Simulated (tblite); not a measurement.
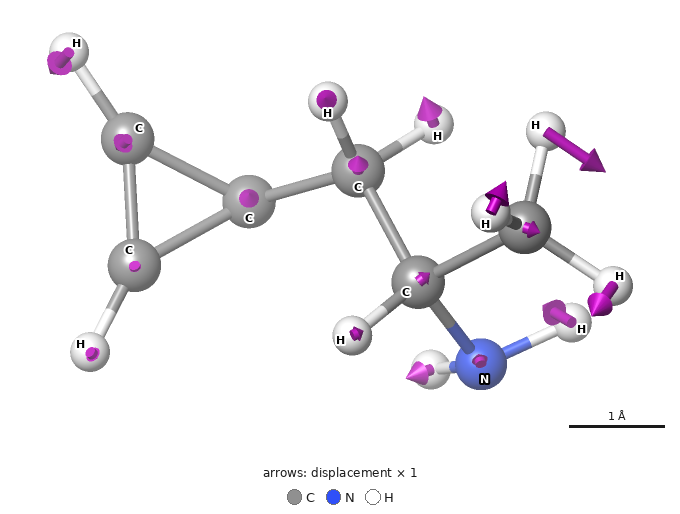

A relaxation of C6H10N (multiplicity 2). The starting structure is drawn; purple arrows show the displacements, at their true length. The two geometries are superimposed by the best rigid fit.

A ball-and-stick model, seen at a tilt.

The calculation used GFN2-xTB geometry optimisation, gas phase (tblite 0.8.0). 

### Which element moves most?

Hydrogen: up to 0.77 Å, against 0.25 Å for carbon.

### Describe the change and its energy.

The atom that moves furthest after the best rigid fit is an H atom (0.77 Å). By element the largest moves are H 0.77 Å, C 0.25 Å, N 0.14 Å. Among the contacts that change: H–N 1.068 → 1.016 Å, C–H 1.105 → 1.063 Å, C–C 1.505 → 1.542 Å, C–C 1.501 → 1.469 Å. Bond angles that change, for instance: C–C–C 113.6° → 130.0°, C–C–C 118.4° → 129.9°, C–C–H 113.7° → 108.3°. Among other motions, torsion angles change about C–C by about 35°, C–N by about 25°. After 99 geometry steps the energy has fallen by 0.749 eV.

The GFN2-xTB geometry optimisation behind this (17 atoms in its input) took 0.55 s of wall time on one thread of Arm Neoverse V1, with a peak memory of 0.17 GiB. The host was shared with other jobs, which can slow a run.
